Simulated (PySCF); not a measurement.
# CH6NSi (SMILES NC[SiH2]): a chain of runs

Aim: a saddle-point search (UHF/DZVP), then the harmonic vibrations, then the intrinsic reaction coordinate (UHF/DZVP), then the energy (UHF/DZVP), then the energy (UMP2/BFD-VTZ), then the energy of CH6NSi. The job is set up through a Python script.

The calculation is run with PySCF 2.14.0.

**1. The molecule**

CH6NSi: 9 atoms, total charge 0, spin state doublet. SMILES: `NC[SiH2]`. The run starts from this shape.

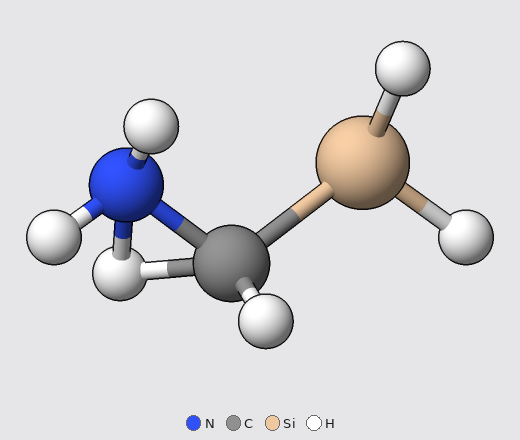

The structure, seen from a chosen angle (nitrogen blue, carbon grey, silicon light orange, hydrogen white).

**2. A transition-state search at UHF/DZVP (density fitting) (run 1)**

input.py

```python
# NC[SiH2]
from pyscf import gto, scf
from pyscf.geomopt.geometric_solver import kernel as optimise

mol = gto.M(
    atom=[
    ('N', (-0.922310, 0.605150, -0.873760)),
    ('C', (0.285840, 0.489560, -0.067900)),
    ('Si', (0.039820, -0.838730, 1.272390)),
    ('H', (-1.101120, -0.264730, -1.363860)),
    ('H', (-0.823570, 1.334660, -1.572910)),
    ('H', (-0.413331, 1.592978, -0.178281)),
    ('H', (1.182050, 0.258350, -0.671740)),
    ('H', (-0.303570, -2.135920, 0.697540)),
    ('H', (1.174100, -0.910740, 2.186000)),
],
    spin=1,
    max_memory=1860,
    basis='dzvp',
    verbose=3,
)

mf = scf.UHF(mol)
mf = mf.density_fit()
mf.max_cycle = 100
converged, mol_eq = optimise(mf, maxsteps=60, transition=True, hessian=True)
print('converged:', converged)
print(mol_eq.tostring())

mf.reset(mol_eq)
mol = mol_eq
mf.kernel()
if not mf.converged:
    mf = mf.newton().run(mf.mo_coeff, mf.mo_occ)
e_tot = mf.e_tot
print('E(%s) = %.9f' % ('HF', e_tot))
```

Command:

```
$ OMP_NUM_THREADS=1 python input.py
```

The program printed:

```text
WARN: Even tempered Gaussians are generated as DF auxbasis for  H C N Si

converged SCF energy = -384.465859641763  <S^2> = 0.75407718  2S+1 = 2.004073

maxiter                   60
transition                True
----------------------------------------------------------
 Transition state optimization requested.
Custom engine selected.
Requested bond order-based connectivity but it is not available in the current engine
Bonds will be generated from interatomic distances less than 1.20 times sum of covalent radii
Creating artificial bond to isolated atom: 6-1
27 internal coordinates being used (instead of 27 Cartesians)
Internal coordinate system (atoms numbered from 1):
Distance 1-2
Distance 1-4
Distance 1-5
Distance 1-6
Distance 2-3
Distance 2-7
Distance 3-8
Distance 3-9
Angle 2-1-5
Angle 2-1-6
Angle 5-1-6
Angle 1-2-3
Angle 1-2-7
Angle 3-2-7
Angle 2-3-8
Angle 2-3-9
Angle 8-3-9
LinearAngleX 4-1-6
LinearAngleY 4-1-6
Out-of-Plane 1-2-4-6
Out-of-Plane 1-4-5-6
Dihedral 4-1-2-3
Dihedral 4-1-2-7
Dihedral 5-1-2-3
Dihedral 5-1-2-7
Dihedral 6-1-2-3
Dihedral 6-1-2-7
Dihedral 1-2-3-8
Dihedral 1-2-3-9
Dihedral 7-2-3-8
Dihedral 7-2-3-9
Translation-X 1-9
Translation-Y 1-9
Translation-Z 1-9
Rotation-A 1-9
Rotation-B 1-9
Rotation-C 1-9
> ===== Optimization Info: ====
> Job type: Transition state optimization
> Maximum number of optimization cycles: 60
> Initial / maximum trust radius (Angstrom): 0.010 / 0.030
> Convergence Criteria:
> Will converge when all 5 criteria are reached:
>  |Delta-E| < 1.00e-06
>  RMS-Grad  < 3.00e-04
>  Max-Grad  < 4.50e-04
>  RMS-Disp  < 1.20e-03
>  Max-Disp  < 1.80e-03
> === End Optimization Info ===

Geometry optimization cycle 1
Cartesian coordinates (Angstrom)
 Atom        New coordinates             dX        dY        dZ
   N  -0.922310   0.605150  -0.873760    0.000000  0.000000  0.000000
   C   0.285840   0.489560  -0.067900    0.000000  0.000000  0.000000
  Si   0.039820  -0.838730   1.272390    0.000000  0.000000  0.000000
[... 5 lines of this table left out ...]
   H   1.174100  -0.910740   2.186000    0.000000  0.000000  0.000000

WARN: Mole.unit (angstrom) is changed to Bohr

WARN: Even tempered Gaussians are generated as DF auxbasis for  H C N Si

converged SCF energy = -384.465859641823  <S^2> = 0.75407718  2S+1 = 2.004073
--------------- DFUHF_Scanner gradients ---------------
         x                y                z
0 N     0.0485735068     0.0663623492     0.0827555681
1 C     0.0210672085    -0.0541241880    -0.0000972459
2 Si     0.0093463133    -0.0304868894    -0.0073443981
[... 5 lines of this table left out ...]
8 H    -0.0075255540     0.0037431633    -0.0019674516
----------------------------------------------
cycle 1: E = -384.465859642  dE = -384.466  norm(grad) = 0.191992
>> Using Hessian data provided via params...
>> Initial Cartesian Hessian Eigenvalues
Hessian Eigenvalues:  -1.083e-01 -1.802e-02 -7.309e-03 -2.552e-03  1.326e-06  1.425e-06  1.484e-06
 1.378e-03  2.561e-03  2.041e-02  3.187e-02  3.567e-02    .....    7.326e-01  9.722e-01  1.089e+00

== Summary of harmonic free energy analysis ==
Note: Rotational symmetry is set to 1 regardless of true symmetry
3 Imaginary Frequencies (cm^-1): 1319.874i 274.557i 196.899i
Note: Free energy does not include contribution from imaginary mode(s)

Free energy contributions calculated at @ 300.00 K:
Zero-point vibrational energy:                                   42.6569 kcal/mol
H   (Trans + Rot + Vib = Tot):   1.4904 +   0.8942 +   0.4730 =   2.8577 kcal/mol
S   (Trans + Rot + Vib = Tot):  38.2597 +  23.5967 +   2.0567 =  63.9131 cal/mol/K
TS  (Trans + Rot + Vib = Tot):  11.4779 +   7.0790 +   0.6170 =  19.1739 kcal/mol

Ground State Electronic Energy    : E0                        =  -384.46585964 au (   -241255.9694 kcal/mol)
Free Energy Correction (Harmonic) : ZPVE + [H-TS]_T,R,V       =     0.04197654 au (        26.3407 kcal/mol)
Gibbs Free Energy (Harmonic)      : E0 + ZPVE + [H-TS]_T,R,V  =  -384.42388310 au (   -241229.6287 kcal/mol)

Step    0 : Gradient = 6.400e-02/1.323e-01 (rms/max) Energy = -384.4658596418
Hessian Eigenvalues:  -1.167e-01 -2.211e-05  7.912e-06  1.110e-05  1.245e-05  3.270e-05  6.498e-05
 1.801e-03  1.367e-02  2.823e-02  3.952e-02  5.385e-02    .....    4.470e-01  4.503e-01  6.467e-01

Geometry optimization cycle 2
Cartesian coordinates (Angstrom)
 Atom        New coordinates             dX        dY        dZ
   N  -0.919839   0.605089  -0.873580    0.002471 -0.000061  0.000180
   C   0.289770   0.490734  -0.064001    0.003930  0.001174  0.003899
  Si   0.041748  -0.835923   1.273762    0.001928  0.002807  0.001372
[... 5 lines of this table left out ...]
   H   1.175847  -0.908816   2.188266    0.001747  0.001924  0.002266

WARN: Even tempered Gaussians are generated as DF auxbasis for  H C N Si

converged SCF energy = -384.466673904732  <S^2> = 0.75406252  2S+1 = 2.0040584
[... 22 lines left out ...]
WARN: Even tempered Gaussians are generated as DF auxbasis for  H C N Si
[... 1 line left out ...]
converged SCF energy = -384.467057376547  <S^2> = 0.75403962  2S+1 = 2.0040356
[... 22 lines left out ...]
WARN: Even tempered Gaussians are generated as DF auxbasis for  H C N Si
[... 1 line left out ...]
converged SCF energy = -384.466066076718  <S^2> = 0.75400466  2S+1 = 2.0040007
[... 22 lines left out ...]
WARN: Even tempered Gaussians are generated as DF auxbasis for  H C N Si
[... 1 line left out ...]
converged SCF energy = -384.461594830395  <S^2> = 0.75393994  2S+1 = 2.0039361
[... 22 lines left out ...]
WARN: Even tempered Gaussians are generated as DF auxbasis for  H C N Si
[... 1 line left out ...]
converged SCF energy = -384.455408438051  <S^2> = 0.7538692  2S+1 = 2.0038655
[... 22 lines left out ...]
WARN: Even tempered Gaussians are generated as DF auxbasis for  H C N Si
[... 1 line left out ...]
converged SCF energy = -384.450909791675  <S^2> = 0.7538396  2S+1 = 2.0038359
[... 22 lines left out ...]
WARN: Even tempered Gaussians are generated as DF auxbasis for  H C N Si
[... 1 line left out ...]
converged SCF energy = -384.449866968886  <S^2> = 0.75388905  2S+1 = 2.0038853
[... 22 lines left out ...]
WARN: Even tempered Gaussians are generated as DF auxbasis for  H C N Si
[... 1 line left out ...]
converged SCF energy = -384.453368635433  <S^2> = 0.75404976  2S+1 = 2.0040457
[... 22 lines left out ...]
WARN: Even tempered Gaussians are generated as DF auxbasis for  H C N Si
[... 1 line left out ...]
converged SCF energy = -384.461021759889  <S^2> = 0.75423773  2S+1 = 2.0042333
[... 22 lines left out ...]
WARN: Even tempered Gaussians are generated as DF auxbasis for  H C N Si
[... 1 line left out ...]
converged SCF energy = -384.466566823648  <S^2> = 0.7543123  2S+1 = 2.0043077
[... 22 lines left out ...]
WARN: Even tempered Gaussians are generated as DF auxbasis for  H C N Si
[... 1 line left out ...]
converged SCF energy = -384.46937251939  <S^2> = 0.7545367  2S+1 = 2.0045316
[... 22 lines left out ...]
WARN: Even tempered Gaussians are generated as DF auxbasis for  H C N Si
[... 1 line left out ...]
converged SCF energy = -384.471002618801  <S^2> = 0.75475514  2S+1 = 2.0047495
[... 22 lines left out ...]
WARN: Even tempered Gaussians are generated as DF auxbasis for  H C N Si
[... 1 line left out ...]
converged SCF energy = -384.471932591843  <S^2> = 0.75483118  2S+1 = 2.0048254
[... 22 lines left out ...]
WARN: Even tempered Gaussians are generated as DF auxbasis for  H C N Si
[... 1 line left out ...]
converged SCF energy = -384.47248954429  <S^2> = 0.7549059  2S+1 = 2.0048999
[... 22 lines left out ...]
WARN: Even tempered Gaussians are generated as DF auxbasis for  H C N Si
[... 1 line left out ...]
converged SCF energy = -384.472888219136  <S^2> = 0.75493958  2S+1 = 2.0049335
[... 22 lines left out ...]
WARN: Even tempered Gaussians are generated as DF auxbasis for  H C N Si
[... 1 line left out ...]
converged SCF energy = -384.473172365193  <S^2> = 0.75495035  2S+1 = 2.0049442
[... 22 lines left out ...]
WARN: Even tempered Gaussians are generated as DF auxbasis for  H C N Si
[... 1 line left out ...]
converged SCF energy = -384.473333191705  <S^2> = 0.75493886  2S+1 = 2.0049328
[... 22 lines left out ...]
WARN: Even tempered Gaussians are generated as DF auxbasis for  H C N Si
[... 1 line left out ...]
converged SCF energy = -384.473360991632  <S^2> = 0.75496265  2S+1 = 2.0049565
[... 22 lines left out ...]
WARN: Even tempered Gaussians are generated as DF auxbasis for  H C N Si
[... 1 line left out ...]
converged SCF energy = -384.473514432561  <S^2> = 0.75490383  2S+1 = 2.0048978
[... 22 lines left out ...]
WARN: Even tempered Gaussians are generated as DF auxbasis for  H C N Si
[... 1 line left out ...]
converged SCF energy = -384.473572101975  <S^2> = 0.75492285  2S+1 = 2.0049168
[... 22 lines left out ...]
WARN: Even tempered Gaussians are generated as DF auxbasis for  H C N Si
[... 1 line left out ...]
converged SCF energy = -384.473610038398  <S^2> = 0.75491234  2S+1 = 2.0049063
[... 22 lines left out ...]
WARN: Even tempered Gaussians are generated as DF auxbasis for  H C N Si
[... 1 line left out ...]
converged SCF energy = -384.473642944249  <S^2> = 0.75489736  2S+1 = 2.0048914
[... 22 lines left out ...]
WARN: Even tempered Gaussians are generated as DF auxbasis for  H C N Si

converged SCF energy = -384.473665809777  <S^2> = 0.75487588  2S+1 = 2.00487
--------------- DFUHF_Scanner gradients ---------------
         x                y                z
0 N    -0.0003357606    -0.0000282933    -0.0001348271
1 C     0.0002117482     0.0000282905     0.0001359773
2 Si    -0.0000195798    -0.0000577251     0.0000079604
[... 5 lines of this table left out ...]
8 H     0.0000033548     0.0000110242    -0.0000214666
----------------------------------------------
cycle 24: E = -384.47366581  dE = -2.28655e-05  norm(grad) = 0.000560439
Step   23 : Displace = 3.234e-02/5.971e-02 (rms/max) Trust = 3.000e-02 (+) Grad = 1.868e-04/3.629e-04 (rms/max) E (change) = -384.4736658098 (-2.287e-05) Quality = 0.918
Hessian Eigenvalues:  -2.969e-01  1.152e-05  1.207e-05  1.303e-05  1.849e-05  1.777e-04  8.527e-04
 2.575e-03  7.760e-03  3.006e-02  5.420e-02  5.955e-02    .....    4.483e-01  4.510e-01  7.853e-01

Geometry optimization cycle 25
Cartesian coordinates (Angstrom)
 Atom        New coordinates             dX        dY        dZ
   N  -0.845192   0.744121  -0.991699   -0.003567  0.038598  0.027547
   C   0.361893   0.501872   0.066637    0.019390 -0.012445 -0.007458
  Si   0.080422  -0.887148   1.233204    0.005830 -0.009698 -0.007752
[... 5 lines of this table left out ...]
   H   1.295521  -1.088074   2.050278    0.016692 -0.047531 -0.031841

WARN: Even tempered Gaussians are generated as DF auxbasis for  H C N Si

converged SCF energy = -384.473664939386  <S^2> = 0.75484424  2S+1 = 2.0048384
--------------- DFUHF_Scanner gradients ---------------
         x                y                z
0 N    -0.0000368662     0.0000578521     0.0001427564
1 C     0.0000720836    -0.0002107284     0.0000169185
2 Si     0.0001754937     0.0001986131     0.0002669568
[... 5 lines of this table left out ...]
8 H    -0.0000128644    -0.0000369354     0.0000369461
----------------------------------------------
cycle 25: E = -384.473664939  dE = 8.70391e-07  norm(grad) = 0.000727265
Step   24 : Displace = 1.514e-02/2.652e-02 (rms/max) Trust = 3.000e-02 (=) Grad = 2.424e-04/4.531e-04 (rms/max) E (change) = -384.4736649394 (+8.704e-07) Quality = -0.243
Not rejecting step - energy change meets convergence criteria
Hessian Eigenvalues:  -2.969e-01 -3.457e-04  1.178e-05  1.216e-05  1.325e-05  1.961e-04  9.076e-04
 2.795e-03  7.780e-03  3.007e-02  5.421e-02  5.955e-02    .....    4.483e-01  4.510e-01  7.857e-01

Geometry optimization cycle 26
Cartesian coordinates (Angstrom)
 Atom        New coordinates             dX        dY        dZ
   N  -0.840554   0.737643  -0.998909    0.004638 -0.006478 -0.007210
   C   0.361933   0.505622   0.066532    0.000040  0.003750 -0.000105
  Si   0.075675  -0.878601   1.238197   -0.004747  0.008547  0.004993
[... 5 lines of this table left out ...]
   H   1.292076  -1.080533   2.053088   -0.003445  0.007541  0.002811

WARN: Even tempered Gaussians are generated as DF auxbasis for  H C N Si

converged SCF energy = -384.473666872559  <S^2> = 0.75486986  2S+1 = 2.0048639
--------------- DFUHF_Scanner gradients ---------------
         x                y                z
0 N    -0.0001376335    -0.0001059538    -0.0003162217
1 C     0.0001282704     0.0001166422     0.0001551075
2 Si    -0.0000946167    -0.0001202253    -0.0001353373
[... 5 lines of this table left out ...]
8 H     0.0000132968     0.0000149531    -0.0000297506
----------------------------------------------
cycle 26: E = -384.473666873  dE = -1.93317e-06  norm(grad) = 0.000566984
Step   25 : Displace = 7.193e-03/1.248e-02 (rms/max) Trust = 7.571e-03 (-) Grad = 1.890e-04/3.608e-04 (rms/max) E (change) = -384.4736668726 (-1.933e-06) Quality = 0.381
Hessian Eigenvalues:  -2.969e-01 -2.454e-03  1.172e-05  1.207e-05  1.325e-05  2.732e-04  6.648e-04
 2.839e-03  7.720e-03  3.030e-02  5.446e-02  5.955e-02    .....    4.483e-01  4.511e-01  7.920e-01

Geometry optimization cycle 27
Cartesian coordinates (Angstrom)
 Atom        New coordinates             dX        dY        dZ
   N  -0.842144   0.737488  -0.997938   -0.001590 -0.000155  0.000971
   C   0.361364   0.505051   0.065771   -0.000569 -0.000572 -0.000762
  Si   0.077344  -0.878445   1.238579    0.001669  0.000156  0.000382
[... 5 lines of this table left out ...]
   H   1.293339  -1.078204   2.054592    0.001263  0.002329  0.001504

WARN: Even tempered Gaussians are generated as DF auxbasis for  H C N Si

converged SCF energy = -384.473668119623  <S^2> = 0.75486036  2S+1 = 2.0048545
--------------- DFUHF_Scanner gradients ---------------
         x                y                z
0 N    -0.0000600276     0.0000194269    -0.0000111594
1 C     0.0000199199    -0.0000262428     0.0000539942
2 Si     0.0000245081     0.0000043494     0.0000263336
[... 5 lines of this table left out ...]
8 H    -0.0000004712    -0.0000045944    -0.0000036912
----------------------------------------------
cycle 27: E = -384.47366812  dE = -1.24706e-06  norm(grad) = 0.000118125
Step   26 : Displace = 2.099e-03/3.504e-03 (rms/max) Trust = 3.597e-03 (-) Grad = 3.938e-05/6.407e-05 (rms/max) E (change) = -384.4736681196 (-1.247e-06) Quality = 0.928
Hessian Eigenvalues:  -2.968e-01 -4.067e-03  1.175e-05  1.212e-05  1.325e-05  3.203e-04  5.898e-04
 1.841e-03  8.065e-03  3.067e-02  5.458e-02  5.950e-02    .....    4.488e-01  4.511e-01  7.942e-01

Geometry optimization cycle 28
Cartesian coordinates (Angstrom)
 Atom        New coordinates             dX        dY        dZ
   N  -0.842176   0.737075  -0.998317   -0.000032 -0.000413 -0.000379
   C   0.361164   0.505065   0.065431   -0.000199  0.000015 -0.000339
  Si   0.077350  -0.878188   1.238622    0.000005  0.000257  0.000043
[... 5 lines of this table left out ...]
   H   1.292857  -1.076555   2.055706   -0.000482  0.001649  0.001114

WARN: Even tempered Gaussians are generated as DF auxbasis for  H C N Si

converged SCF energy = -384.473668195317  <S^2> = 0.75486104  2S+1 = 2.0048551
--------------- DFUHF_Scanner gradients ---------------
         x                y                z
0 N    -0.0000318474     0.0000030353    -0.0000379736
1 C     0.0000334631    -0.0000076347     0.0000182387
2 Si     0.0000148307    -0.0000040570     0.0000161419
[... 5 lines of this table left out ...]
8 H     0.0000005033    -0.0000059814     0.0000003853
----------------------------------------------
cycle 28: E = -384.473668195  dE = -7.56941e-08  norm(grad) = 7.2332e-05
Step   27 : Displace = 5.158e-04/8.814e-04 (rms/max) Trust = 5.086e-03 (+) Grad = 2.411e-05/4.965e-05 (rms/max) E (change) = -384.4736681953 (-7.569e-08) Quality = 0.920
Hessian Eigenvalues:  -2.968e-01 -4.067e-03  1.175e-05  1.212e-05  1.325e-05  3.203e-04  5.898e-04
 1.841e-03  8.065e-03  3.067e-02  5.458e-02  5.950e-02    .....    4.488e-01  4.511e-01  7.942e-01
Converged! =D

converged: True
N          -0.84217616        0.73707513       -0.99831706
C           0.36116434        0.50506522        0.06543146
Si          0.07734979       -0.87818796        1.23862190
[... 5 lines of this table left out ...]
H           1.29285676       -1.07655523        2.05570589

WARN: Even tempered Gaussians are generated as DF auxbasis for  H C N Si

converged SCF energy = -384.473668195282  <S^2> = 0.75486195  2S+1 = 2.004856
E(HF) = -384.473668195
```

It took 25 s on 1 thread of AMD EPYC 9R45 (Zen 5), shared host; peak memory 0.41 GiB.

Step by step:

```tsv
step	energy from the first frame kept (eV)	largest force (eV/Å)
0	0.0000	6.8056
2	-0.0326	6.6922
4	0.1161	6.2553
6	0.4068	5.0274
8	0.3399	3.2223
10	-0.0192	1.2856
12	-0.1399	0.2842
14	-0.1804	0.1071
16	-0.1990	0.0699
18	-0.2041	0.2634
20	-0.2099	0.0527
22	-0.2118	0.0154
24	-0.2124	0.0233
26	-0.2125	0.0033
27	-0.2125	0.0026
```

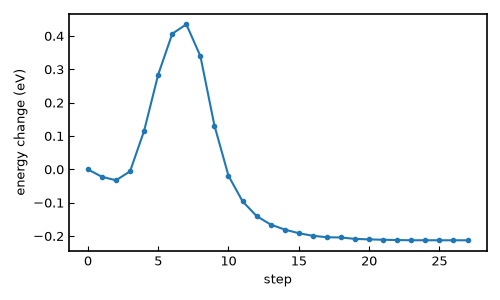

Energy along the run.

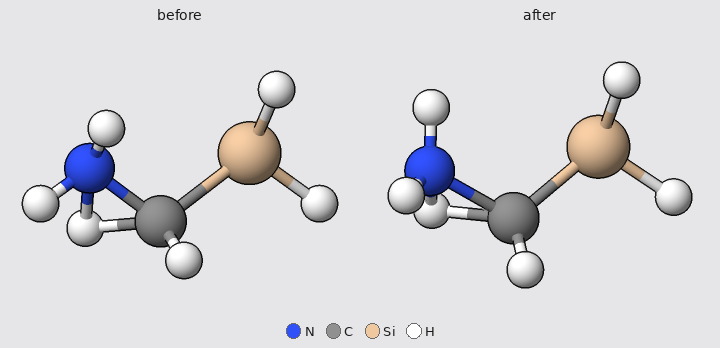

Before and after, at one scale.

After the run. Bond lengths: N1–C2 1.623 Å, C2–Si3 1.836 Å, N1–H4 1.000 Å, N1–H5 0.999 Å, N1–H6 1.145 Å, C2–H7 1.077 Å, Si3–H8 1.493 Å, Si3–H9 1.478 Å. Some angles: N1–C2–Si3 114.3°, N1–C2–H7 106.3°, Si3–C2–H7 121.2°, C2–N1–H4 116.2°, C2–N1–H5 114.2°, C2–N1–H6 55.7°, C2–Si3–H8 115.4°, C2–Si3–H9 109.1°, H4–N1–H5 113.8°, H4–N1–H6 122.7°.

[end of part 1 of 4]
